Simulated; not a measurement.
# Ga: a trial structure relaxed

Aim: relax Ga from this start, graphite type (P6_3/mmc, No. 194), and see where it ends.

Program: an electronic-structure code. Level of theory: DFT r2SCAN, scalar-relativistic, plane waves, PAW. These are calculated values, not measurements.

## (1) The starting structure

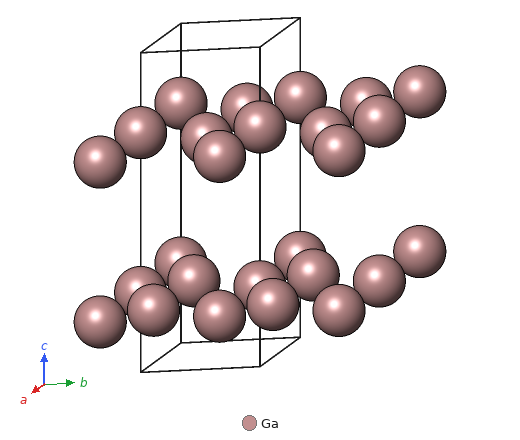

Start, viewed slightly off an axis; gallium pink. 2×2×1 cells are drawn. Atoms on the faces are drawn again on the opposite ones.

As a file:

```xyz
4
Lattice="3.2728 0.0000 0.0000 -1.6364 2.8343 0.0000 0.0000 0.0000 8.9137" Properties=species:S:1:pos:R:3 pbc="T T T"
Ga    0.0000    0.0000    2.2284
Ga    0.0000    0.0000    6.6852
Ga    0.0000    1.8895    6.6852
Ga    1.6364    0.9448    2.2284
```

## (2) A first look at the start

input.yaml

```yaml
crystal:
  lattice:
    - [3.2727731804, 0.0, 0.0]
    - [-1.6363865902, 2.834304715, 0.0]
    - [0.0, 0.0, 8.913650532]
  atoms:
    - { symbol: Ga, position: [0.0, 0.0, 0.25] }
    - { symbol: Ga, position: [0.0, 0.0, 0.75] }
    - { symbol: Ga, position: [0.3333333333, 0.6666666667, 0.75] }
    - { symbol: Ga, position: [0.6666666667, 0.3333333333, 0.25] }
basis:
  ecutwfc: 500
kpoints:
  mp_grid: { grid: [6, 6, 2] }
hamiltonian:
  xc: r2scan
scf:
  occupations: { method: gaussian, width: 0.1 }
  lower_state_search: "off"
output:
  forces: true
  stress: true
  eigenvalues: true
```

The program printed, cut to the lines that bear on the results:

```text
[...]
SCF converged after 7 iterations
Free energy (F): -15145.975048 eV
[...]
E sigma→0 (E₀):  -15145.970687 eV
Entropy (-TS):   -0.008722 eV (-2.180 meV/atom)
Fermi energy:    7.677285 eV
[...]
--- Forces (eV/Å), atoms counted from 1 ---
  atom   1  Ga     0.00000000    -0.00000000     0.00000000
  atom   2  Ga     0.00000000     0.00000000    -0.00000000
  atom   3  Ga     0.00000000    -0.00000000     0.00000000
  atom   4  Ga     0.00000000     0.00000000    -0.00000000
[...]
--- Stress (GPa, compression-positive) ---
      121.594477      -0.000000       0.000000
        0.000000     121.594477       0.000000
        0.000000       0.000000      -1.156192
  P = ⅓ Tr σ = 80.6776 GPa (806.776 kbar)
--- Band table (eV; the first three rows and the last of 14) ---
[...]
```

It took 2.9 s on 1 thread of an x86-64 CPU, shared host; peak memory 0.58 GiB.

From the probe: pressure 80.7 GPa, largest force 0.00 eV/Å, gap on this mesh none (metal). Stress or forces are large, so a loose relaxation on a coarse mesh comes first.

(Part 1 of 3 ends here.)
